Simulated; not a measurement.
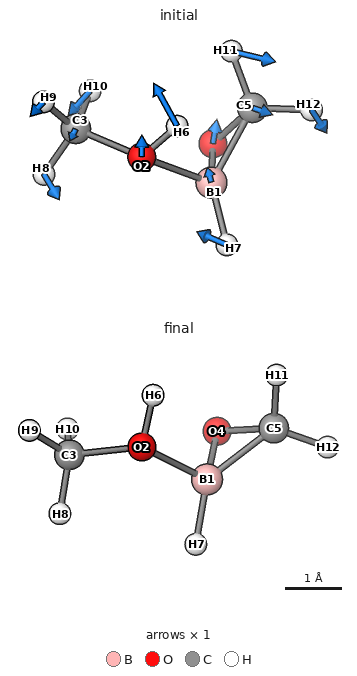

The structure of C2H7BO2 (started from a transition state, displaced along its imaginary mode) before (top) and after (bottom) a relaxation, at one scale. The blue arrows give the displacements, at their true length.

The picture is a ball-and-stick view, seen at a tilt.

Level of theory: RKS PBE0-D4/def2-TZVP. (force threshold 0.005 eV/Å; at most 200 steps)

**Describe what moved and what it gained.**

Over 18 accepted moves (19 points after the start) the energy falls by 1.100 eV. The largest force component goes from 6.7 to 0.0023 eV/Å. The line search rejected the trial step at point 12 of the run, counted from 0. The atom that moves furthest after the best rigid fit is H11 (0.93 Å). By element the largest moves are H 0.93 Å, O 0.48 Å, C 0.41 Å, B 0.31 Å. Near-neighbour distances that change, for instance: O2–H6 0.856 → 0.966 Å, B1–O2 1.692 → 1.647 Å, B1–O4 1.379 → 1.406 Å, B1–C5 1.552 → 1.529 Å. Among the angles between lasting bonds that change: B1–O2–H6 70.8° → 105.3°, O2–B1–C5 98.8° → 111.9°, C3–O2–H6 115.7° → 109.4°. Among other motions, torsion angles change about B1–O2 by about 45°.

Time and hardware: a run of the PBE0-D4/def2-TZVP calculation behind this (12 atoms in its input) needed 27 s of wall time on 4 threads of Intel Xeon 6975P-C. The command was `dft run in.yaml --threads 4 --pin off --events-out ev --progress --plain --max-ram 9574MiB`. The host was shared with other jobs. The program was a development build.
